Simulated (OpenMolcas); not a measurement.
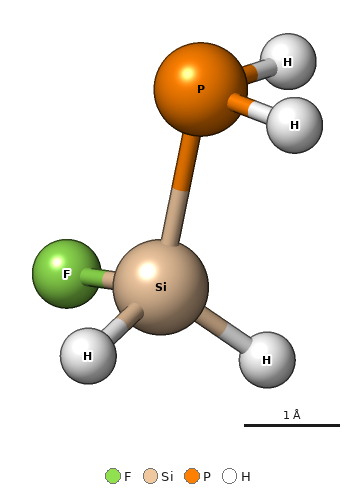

**Figure 1.** The structure as given in the input (ball-and-stick view, seen at an oblique angle).

**Run report: SiPH4F, excited-state calculation (part 1 of 3)**

The run: excited-state calculation of SiPH4F. Method and program: CASPT2/ANO-RCC-VDZP, DKH2 (OpenMolcas 26.06).

The geometry comes from this level: GFN2-xTB.

**Input file**
```
* FH4PSi CASPT2

&GATEWAY
  COORD
  7
  angstrom
  F       -2.031860      -0.051010       0.215420
  Si      -0.593690      -0.191470      -0.493940
  P        0.910130      -0.228590       1.157390
  H       -0.627200      -1.475450      -1.178880
  H       -0.552800       0.943750      -1.407540
  H        0.890820       1.137020       1.393510
  H        2.004600      -0.134240       0.314040
  BASIS=ANO-RCC-VDZP
  GROUP=NoSym

&SEWARD

&RASSCF
  FILEORB=$CurrDir/step2.RasOrb
  SPIN=1
  NACTEL=4 0 0
  INACTIVE=19
  RAS2=4
  CIROOT=4 4 1
  ORBLISTING=Nothing
  ORBAPPEAR=Compact

&CASPT2
  MULTISTATE=all
  IPEA=0.25
  SHIFT=0.3
```

Machine: 1 thread of Arm Neoverse V2, 24 GiB of memory available, shared host.

Launched with:
```bash
export MOLCAS_MEM=1860
pymolcas step9.inp > step9.log
```

**Log**
```
--- Start Module: gateway ---

                                              &GATEWAY

                       available to each process: 1.9 GB of memory, 1 thread

++    Symmetry information:
      ---------------------

                    Character Table for C1

                             E
                    a        1  x, y, xy, Rz, z, xz, Ry, yz, Rx, I
--

++    Basis set information:
      ----------------------

      Basis set label: F.ANO-RCC...3S2P1D.

      Electronic valence basis set:
      ------------------
      Associated Effective Charge   9.000000 au
      Associated Actual Charge      9.000000 au
      Nuclear Model: Point charge

      Shell  nPrim  nBasis  Cartesian Spherical Contaminant
         s      14       3        X
         p       9       2        X
         d       4       1                 X

      Basis set label: SI.ANO-RCC...4S3P1D.

      Electronic valence basis set:
      ------------------
      Associated Effective Charge  14.000000 au
      Associated Actual Charge     14.000000 au
      Nuclear Model: Point charge

      Shell  nPrim  nBasis  Cartesian Spherical Contaminant
         s      17       4        X
         p      12       3        X
         d       5       1                 X

      Basis set label: P.ANO-RCC...4S3P1D.

      Electronic valence basis set:
      ------------------
      Associated Effective Charge  15.000000 au
      Associated Actual Charge     15.000000 au
      Nuclear Model: Point charge

      Shell  nPrim  nBasis  Cartesian Spherical Contaminant
         s      17       4        X
         p      12       3        X
         d       5       1                 X

      Basis set label: H.ANO-RCC...2S1P.

      Electronic valence basis set:
      ------------------
      Associated Effective Charge   1.000000 au
      Associated Actual Charge      1.000000 au
      Nuclear Model: Point charge

      Shell  nPrim  nBasis  Cartesian Spherical Contaminant
         s       8       2        X
         p       4       1        X
--

++    Molecular structure info:
      -------------------------

                    ************************************************
                    **** Cartesian Coordinates / bohr, angstrom ****
                    ************************************************

     Center  Label                x              y              z                     x              y              z
        1      F1              -3.839659      -0.096395       0.407085             -2.031860      -0.051010       0.215420
        2      SI2             -1.121912      -0.361826      -0.933411             -0.593690      -0.191470      -0.493940
        3      P3               1.719896      -0.431972       2.187150              0.910130      -0.228590       1.157390
        4      H4              -1.185236      -2.788196      -2.227760             -0.627200      -1.475450      -1.178880
        5      H5              -1.044641       1.783429      -2.659865             -0.552800       0.943750      -1.407540
        6      H6               1.683406       2.148656       2.633352              0.890820       1.137020       1.393510
        7      H7               3.788145      -0.253677       0.593450              2.004600      -0.134240       0.314040

                    ***************************************
                    *    InterNuclear Distances / bohr    *
                    ***************************************

               1 F1            2 SI2           3 P3            4 H4            5 H5            6 H6
    1 F1       0.000000
    2 SI2      3.041962        0.000000
    3 P3       5.847213        4.221220        0.000000
    4 H4       4.608054        2.750750        5.786452        0.000000
    5 H5       4.555442        2.754765        6.003684        4.594153        0.000000
    6 H6       6.364021        5.185955        2.619174        7.498802        5.966052        0.000000
    7 H7       7.631701        5.143117        2.617121        6.254401        6.171683        3.789767

               7 H7
    7 H7       0.000000

                    *******************************************
                    *    InterNuclear Distances / angstrom    *
                    *******************************************

               1 F1            2 SI2           3 P3            4 H4            5 H5            6 H6
    1 F1       0.000000
    2 SI2      1.609737        0.000000
    3 P3       3.094212        2.233773        0.000000
    4 H4       2.438477        1.455634        3.062058        0.000000
    5 H5       2.410636        1.457759        3.177013        2.431121        0.000000
    6 H6       3.367695        2.744289        1.386007        3.968195        3.157099        0.000000
    7 H7       4.038522        2.721620        1.384921        3.309687        3.265914        2.005458

               7 H7
    7 H7       0.000000

                    **************************************
                    *    Valence Bond Angles / degree    *
                    **************************************
                          Atom centers                 Phi
                      4 H4       2 SI2      5 H5       113.12
                      6 H6       3 P3       7 H7        92.73
--

            Nuclear Potential Energy            154.02640484 au

--- Stop Module: gateway /rc=_RC_ALL_IS_WELL_ ---

--- Start Module: seward ---

                                              &SEWARD

                       available to each process: 1.9 GB of memory, 1 thread

               SEWARD will generate:
                  Multipole Moment integrals up to order  2
                  Kinetic Energy integrals
                  Nuclear Attraction integrals (point charge)
                  One-Electron Hamiltonian integrals
                  Velocity integrals
                  Relativistic Douglas-Kroll-Hess integrals:
                    - Parametrization         : EXP
                    - DKH order of Hamiltonian: 2
                    - DKH order of Properties : 0
                         - multipole moment operators
                         - electric potential operators
                         - contact operators
                  Orbital angular momentum around ( -0.5830  -0.2981   0.5817 )
                  Velocity quadrupole around ( -0.5830  -0.2981   0.5817 )
                  Atomic mean-field integrals
                  Two-Electron Repulsion integrals

                   Integrals are discarded if absolute value <: 1.00E-14
                   Integral cutoff threshold is set to       <: 1.00E-16

            Nuclear Potential Energy            154.02640484 au

      Basis set specifications :
      Symmetry species         a
      Basis functions           70

--- Stop Module: seward /rc=_RC_ALL_IS_WELL_ ---
--- Module seward spent 5 seconds ---

--- Start Module: rasscf ---

                                              &RASSCF

                       available to each process: 1.9 GB of memory, 1 thread

      Header of the ONEINT file:
      --------------------------

      OrdInt status: non-squared

      Cartesian coordinates in angstrom:
      -----------------------------------------------------
      No.  Label        X            Y            Z
      -----------------------------------------------------
       1   F1        -2.03186000  -0.05101000   0.21542000
       2   SI2       -0.59369000  -0.19147000  -0.49394000
       3   P3         0.91013000  -0.22859000   1.15739000
       4   H4        -0.62720000  -1.47545000  -1.17888000
       5   H5        -0.55280000   0.94375000  -1.40754000
       6   H6         0.89082000   1.13702000   1.39351000
       7   H7         2.00460000  -0.13424000   0.31404000
      -----------------------------------------------------
      Nuclear repulsion energy =  154.02640484

++    Wave function specifications:
      -----------------------------

      Number of closed shell electrons          38
      Number of electrons in active shells       4
      Max number of holes in RAS1 space          0
      Max nr of electrons in RAS3 space          0
      Number of inactive orbitals               19
      Number of active orbitals                  4
      Number of secondary orbitals              47
      Spin quantum number                      0.0
      State symmetry                             1
--

++    Orbital specifications:
      -----------------------

      Symmetry species                           1
                                                 a
      Frozen orbitals                            0
      Inactive orbitals                         19
      Active orbitals                            4
      RAS1 orbitals                              0
      RAS2 orbitals                              4
      RAS3 orbitals                              0
      Secondary orbitals                        47
      Deleted orbitals                           0
      Number of basis functions                 70
--

++    CI expansion specifications:
      ----------------------------

      Number of CSFs                            20
      Number of spin combinations               21
      Number of determinants                    36
      Number of root(s) required                 4
      Root chosen for geometry opt.              4
      CI roots used                              1     2     3     4
      weights                                0.250 0.250 0.250 0.250
      highest root included in the CI            4
      max. size of the explicit Hamiltonian     20
--

++    Optimization specifications:
      ----------------------------

      RASSCF algorithm: Conventional
      Maximum number of macro iterations       200
      Maximum number of SX iterations          100
      Threshold for RASSCF energy            1.000E-08
      Threshold for max MO rotation          1.000E-01
      Threshold for max BLB element          1.000E-04
      Level shift parameter                  5.000E-01
      Make Quasi-Newton update
--

      The MO-coefficients are taken from the file:
      step2.RasOrb
      Title: RASSCF average (pseudo-natural) orbitals

      Total molecular charge    0.00

      ************************************************************************************************************************
      *                                            Wave function control section                                             *
      ************************************************************************************************************************

                                         RASSCF iterations: Energy and convergence statistics
                                         ----------------------------------------------------

          iter iter root      energy       change     param      element    value   shift minimum  type update hh:mm:ss
 Nr of preliminary CI iterations:   1
        1   1    3    0  -732.84801456    0.00E+00   2.44E-05   23  26 1  3.46E-06   0.37   0.00    SX    NO    0:00:00
        2   1    3    0  -732.84801456   -5.67E-10  -2.02E-05   23  26 1  2.87E-06   0.37   0.00    SX    NO    0:00:00
        3   1    2    0  -732.84801456   -3.17E-10  -1.69E-05   23  26 1  2.40E-06   0.37   0.00    SX    NO    0:00:00
        4   1    2    0  -732.84801456   -2.17E-10  -1.42E-05   23  26 1  2.02E-06   0.37   0.00    SX    NO    0:00:00
      Convergence after  4 iterations
        5   1    2    0  -732.84801456   -1.61E-10  -1.42E-05   23  26 1  1.70E-06   0.37   0.00    SX    NO    0:00:00

      ************************************************************************************************************************
                                                      Wave function printout:
                       occupation of active orbitals, and spin coupling of open shells (u,d: Spin up or down)
      ************************************************************************************************************************

      Note: transformation to natural orbitals
      has been made, which may change the order of the CSFs.

      printout of CI-coefficients larger than  0.05 for root  1
      energy=    -733.059682
      conf/sym  1111     Coeff  Weight
             1  2200  -0.99708 0.99416
             8  2002   0.05639 0.00318

      printout of CI-coefficients larger than  0.05 for root  2
      energy=    -732.812175
      conf/sym  1111     Coeff  Weight
             4  u2d0  -0.67393 0.45418
             5  u20d   0.73596 0.54164

      printout of CI-coefficients larger than  0.05 for root  3
      energy=    -732.805990
      conf/sym  1111     Coeff  Weight
             2  2ud0   0.10228 0.01046
             4  u2d0  -0.72886 0.53124
             5  u20d  -0.67501 0.45564

      printout of CI-coefficients larger than  0.05 for root  4
      energy=    -732.714211
      conf/sym  1111     Coeff  Weight
             2  2ud0   0.99264 0.98534
             4  u2d0   0.10379 0.01077

      Natural orbitals and occupation numbers for root  1
      sym 1:   1.999174   1.992701   0.000380   0.007745

      Natural orbitals and occupation numbers for root  2
      sym 1:   1.051360   1.996389   0.003266   0.948984

      Natural orbitals and occupation numbers for root  3
      sym 1:   1.016100   1.991719   0.984357   0.007825

      Natural orbitals and occupation numbers for root  4
      sym 1:   1.996971   1.038121   0.961750   0.003159

      ************************************************************************************************************************
      *                                                    Final results                                                     *
      ************************************************************************************************************************

++    Final optimization conditions:
      ------------------------------

      Average CI energy                            -732.84801456
      RASSCF energy for state  4                   -732.71421117
      Super-CI energy                                -0.00000000
      RASSCF energy change                           -0.00000000
      Max change in MO coefficients               1.801E-05
      Max non-diagonal density matrix element    -1.419E-05
      Maximum BLB matrix element                  1.697E-06
      (orbital pair  23,  26 in symmetry   1)
      Norm of electronic gradient            1.324E-01
--

      Final state energy(ies):
      ------------------------

::    RASSCF root number  1 Total energy:   -733.05968173
::    RASSCF root number  2 Total energy:   -732.81217527
::    RASSCF root number  3 Total energy:   -732.80599007
::    RASSCF root number  4 Total energy:   -732.71421117
      Von Neumann Entropy (Root   1) =  0.03923

      Mulliken population analysis for root number:  1
      -----------------------------------------------

++    Molecular charges:
      ------------------

      Mulliken charges per centre
      ---------------------------
```

The OpenMolcas run behind this (7 atoms in its input) needed 11 s of wall time on one thread of Arm Neoverse V2. The machine was shared with other jobs.
